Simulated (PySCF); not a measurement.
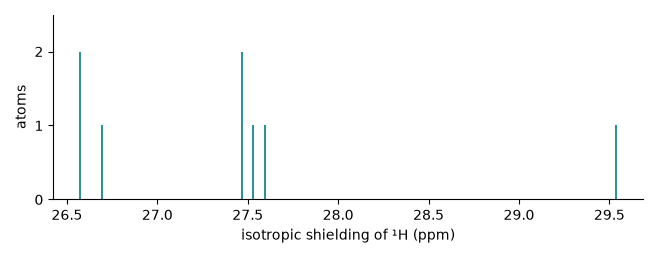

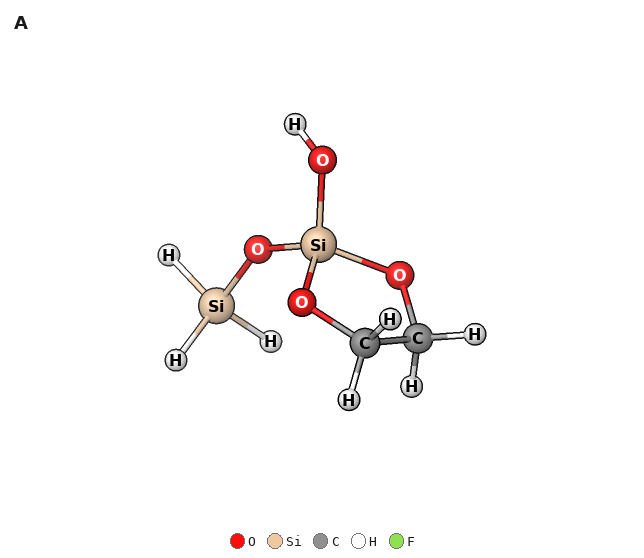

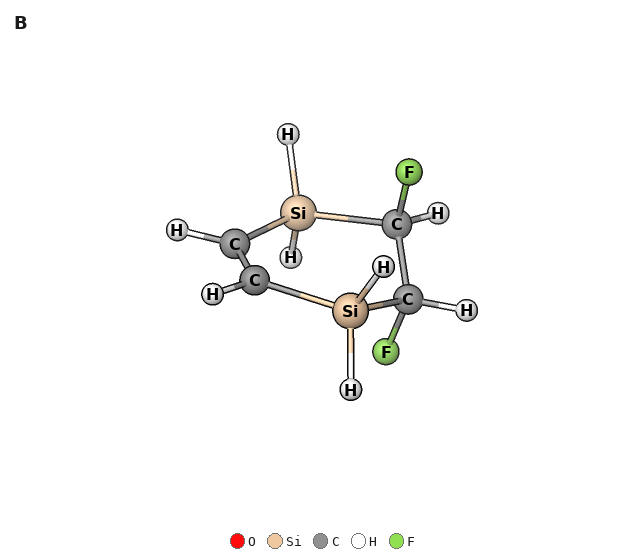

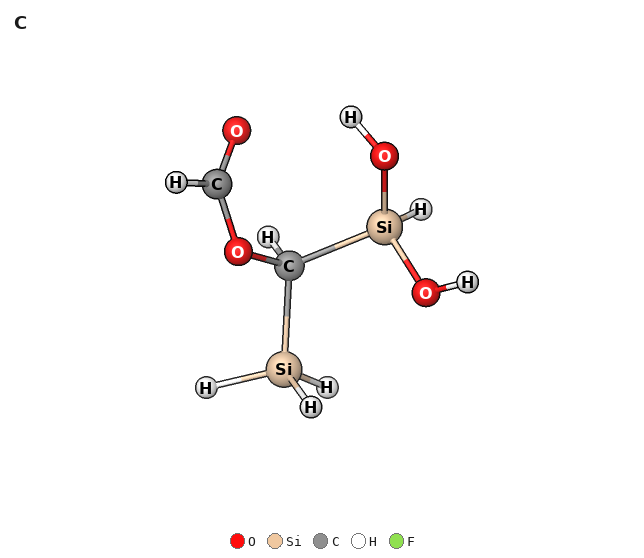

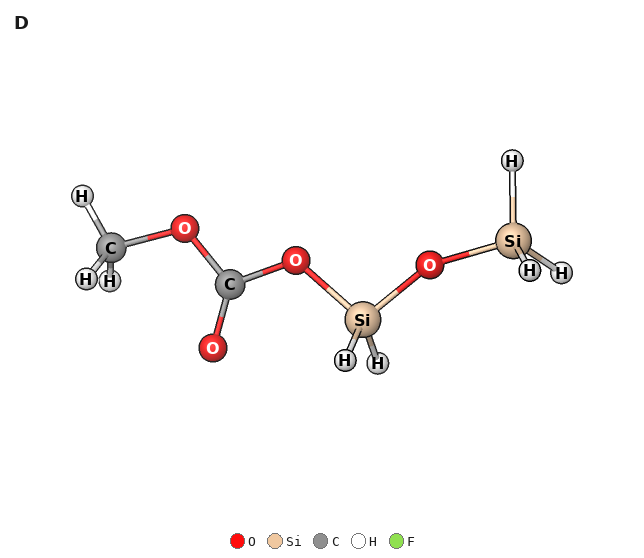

The sticks are computed shieldings of one of the molecules, for one fixed geometry (GFN2-xTB) with near-equal lines merged to their mean. Low shielding means a high chemical shift. Method: GIAO PBE0/pcSseg-1 NMR shielding, non-relativistic, gas phase (PySCF 2.14.0).

Match the spectrum to a structure.

A, `O[Si]1(O[SiH3])OCCO1`. Its 8 H atoms give lines at 26.57 (2 atoms), 26.70, 27.47 (2 atoms), 27.53, 27.59, 29.54 ppm.

The geometry is semi-empirical. Around Si such bond lengths and angles can be off by a tenth of an ångström or more and by several degrees, and values that hang on the shape move with them.

Timing: 4 timed runs behind this (PBE0/pcSseg-1 NMR shielding; inputs of 16 atoms) needed 55 to 67 s of wall time each, on one thread of Arm Neoverse N1. The hosts were shared with other jobs.
